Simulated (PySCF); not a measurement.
```xyz
17
charge -1, multiplicity 1
C     2.8499    0.2623   -0.9772
O     1.6326    0.4278   -0.3878
Al    0.6051   -0.8434    0.3396
N    -1.0754   -0.0300    0.4364
C    -1.3033    1.3490    0.1770
C    -2.2514   -0.7410    0.7875
H     3.1512    1.1623   -1.5619
H     3.6845    0.0842   -0.2546
H     2.8942   -0.5925   -1.6950
H     1.1877   -1.2814    1.8194
H     0.5596   -2.1762   -0.6330
H    -2.0412    1.5257   -0.6478
H    -0.3602    1.8348   -0.1197
H    -1.7127    1.9102    1.0570
H    -3.0503   -0.6962    0.0026
H    -2.7438   -0.3714    1.7245
H    -2.0336   -1.8122    0.9493
```

What structure does this define?

Formula C₃H₁₁AlNO⁻. SMILES: `C[O][AlH2-][N](C)C`. The point group is C1. Coordination: 3 C tetrahedral; 1 O bent; 1 Al tetrahedral; 1 N trigonal planar.

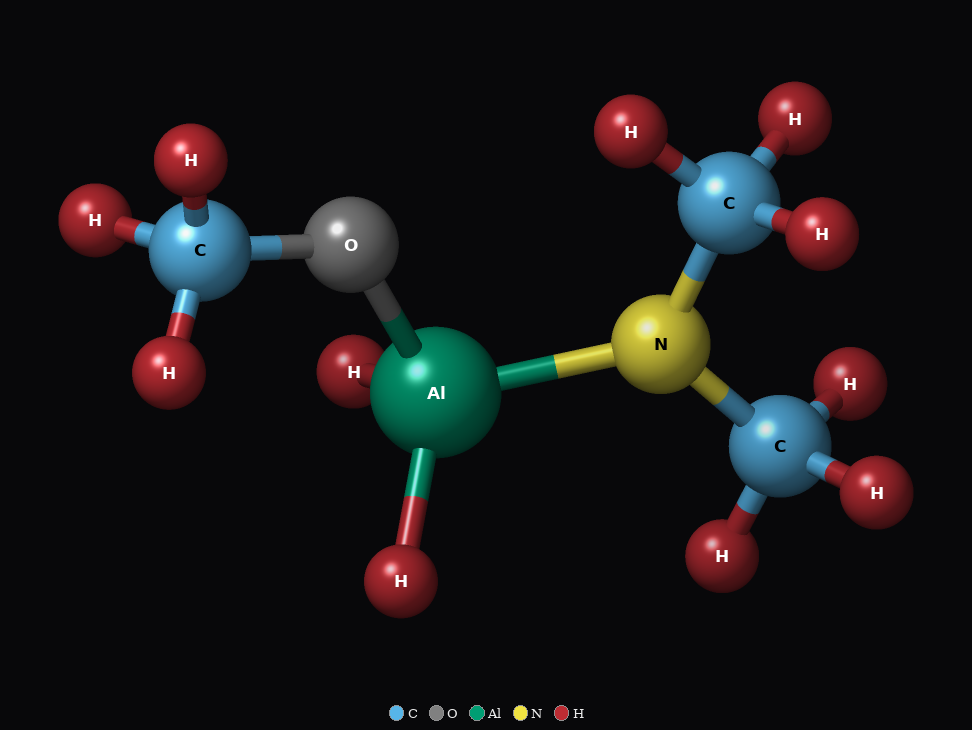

(Drawn from a calculation with PySCF.)

Run time: the TDDFT B3LYP/def2-SVPD run behind this (17 atoms in its input) took 65 s on one thread (processor not recorded).
